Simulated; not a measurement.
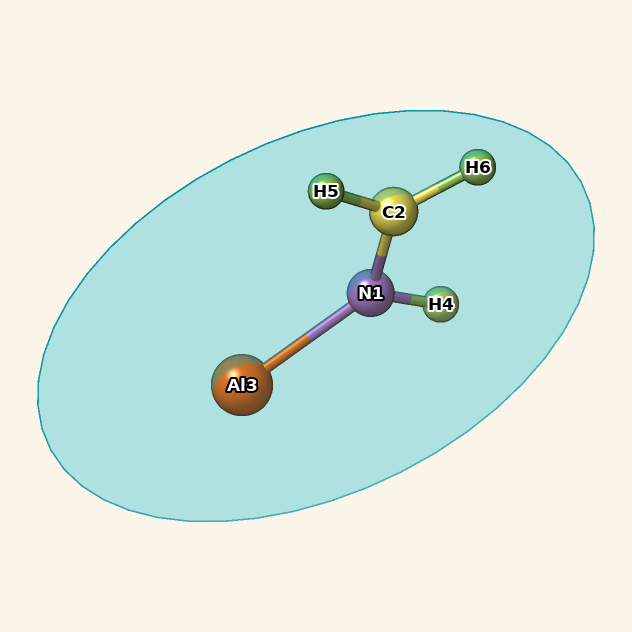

A disc through the centre of mass is drawn in. Depth is shown by fading: the farther an atom, the more it takes the colour of the background. State: neutral, doublet. The geometry was computed by an optimisation with PBE0-D4/def2-TZVP. No frequency run is at hand to confirm it as a minimum.

Q: Is the plane of the disc a mirror plane of the structure?

A: Yes. The reflection leaves N1, C2, Al3, H4, H5, H6 in place. The point group is Cs.

The PBE0-D4/def2-TZVP run behind this (6 atoms in its input) took 52 s of wall time on 2 threads of Arm Neoverse V2. The host was shared, and the program was a development build.
